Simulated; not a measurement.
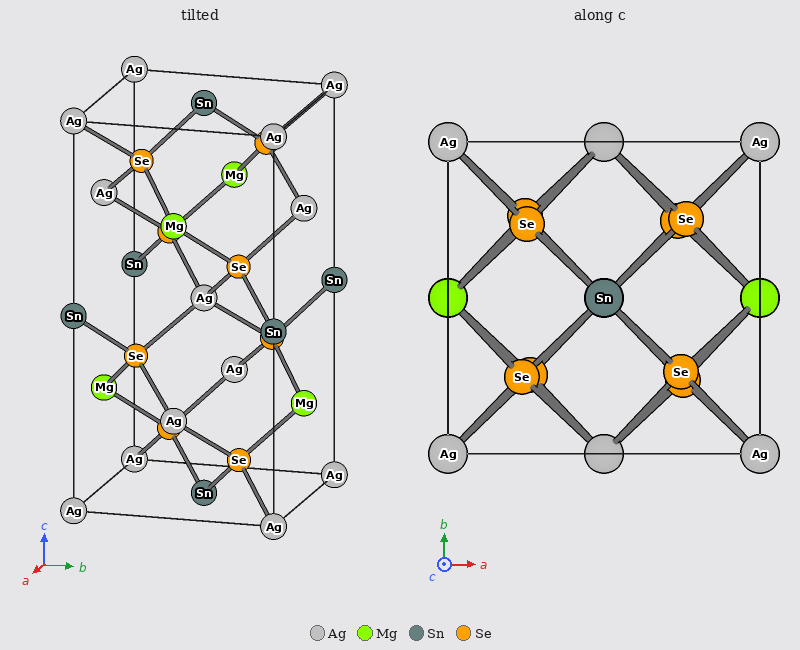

View slightly off an axis and along the c axis, drawn as a ball-and-stick model. Atoms at the boundary of the conventional unit cell (the box) are drawn once for each face, edge or corner they touch.

MgAg$_{2}$SnSe$_{4}$, space group I-4 (No. 82), a = 6.101 Å, b = 6.101 Å, c = 11.783 Å, α = 90.00°, β = 90.00°, γ = 90.00°. The starting point was a structure type filled with these elements by a generator (whether the compound takes this form wasn't checked). Earlier steps of the study may have refined or changed the cell and positions. An electronic-structure calculation with the program was run on it.

This one geometry was computed with an electronic-structure code (DFT, plane waves, PAW) at five levels of theory: HSE06, PBE0, PBE with spin-orbit coupling, r2SCAN and PBE. It was relaxed beforehand with r2SCAN.

Q: Which level gives the highest pressure at this volume, and what does that say about its equilibrium volume?

A: Highest: PBE with spin-orbit coupling (1.5 GPa) and PBE (1.5 GPa), which points to the largest equilibrium volume. Lowest, with the smallest volume: HSE06 (0.2 GPa), PBE0 (0.1 GPa) and r2SCAN (0.0 GPa). Levels within 0.5 GPa of each other can't be told apart.

Q: How does the band gap change with the level of theory?

A: PBE with spin-orbit coupling: a gap of 0.32 eV, direct; PBE: a gap of 0.36 eV, direct; r2SCAN: a gap of 0.76 eV, direct; HSE06: a gap of 1.30 eV, direct; PBE0: a gap of 1.91 eV, direct.

Q: Collect the results in a table.

A:
| level | cutoff (eV) | k-mesh of the run's cell | gap (eV) | pressure (GPa) |
| --- | --- | --- | --- | --- |
| HSE06 | 420 | 4×4×4 | 1.30 | 0.2 |
| PBE0 | 420 | 4×4×4 | 1.91 | 0.1 |
| PBE with spin-orbit coupling | 420 | 6×6×6 | 0.32 | 1.5 |
| r2SCAN | 500 | 6×6×6 | 0.76 | 0.0 |
| PBE | 420 | 6×6×6 | 0.36 | 1.5 |

Gaps are taken on the k-mesh, the band path or extra points of each run.

Timing: 5 timed runs behind this (inputs of 8 atoms) needed 13 s to 1.9 min of wall time each (median 45 s), on 2 threads of AMD EPYC 7R13 (Zen 3), plus one NVIDIA H100 GPU for 3 of the runs. For example: PBE band structure, 42 s on 2 threads; r2SCAN single point, 45 s on 2 threads; HSE06 single point, 1.7 min on one NVIDIA H100 GPU, with 2 threads; PBE0 single point, 1.9 min on one NVIDIA H100 GPU, with 2 threads. Each time covers all that its run computed. The hosts were shared with other jobs. The program was a development build.
